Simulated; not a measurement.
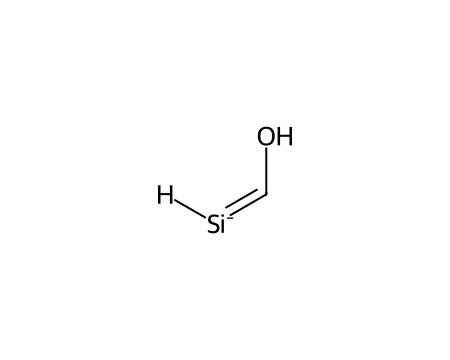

The drawing above gives the connectivity. State: charge −1, singlet. The geometry was computed by an optimisation with PBE0-D4/def2-TZVPD. No frequency run is at hand to confirm it as a minimum.

What does the molecule look like in three dimensions?

It has 6 atoms: 1 carbon, 3 hydrogen, 1 oxygen and 1 silicon (CH3OSi(-)). SMILES: `[H]/[Si-]=C\O`. It has no ring. Among its groups: Si–H bond. This geometry has Cs symmetry. All atoms lie on one plane. Coordination: 1 O bent; 1 C trigonal planar; 1 Si bent.

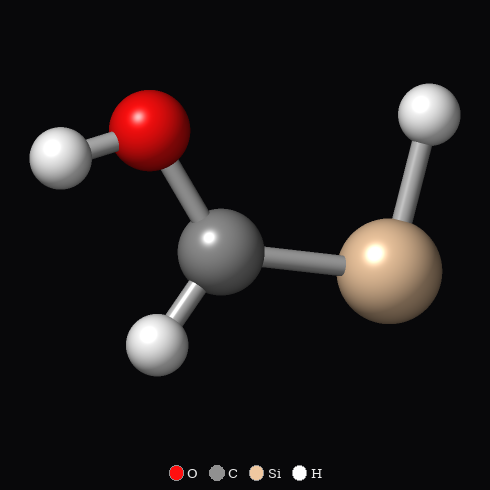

Cost: the PBE0-D4/def2-TZVPD relaxation behind this (6 atoms in its input) took 26 s (wall time) on 2 threads of Arm Neoverse V2. The host was shared, so the time is rough. The program was a development build.
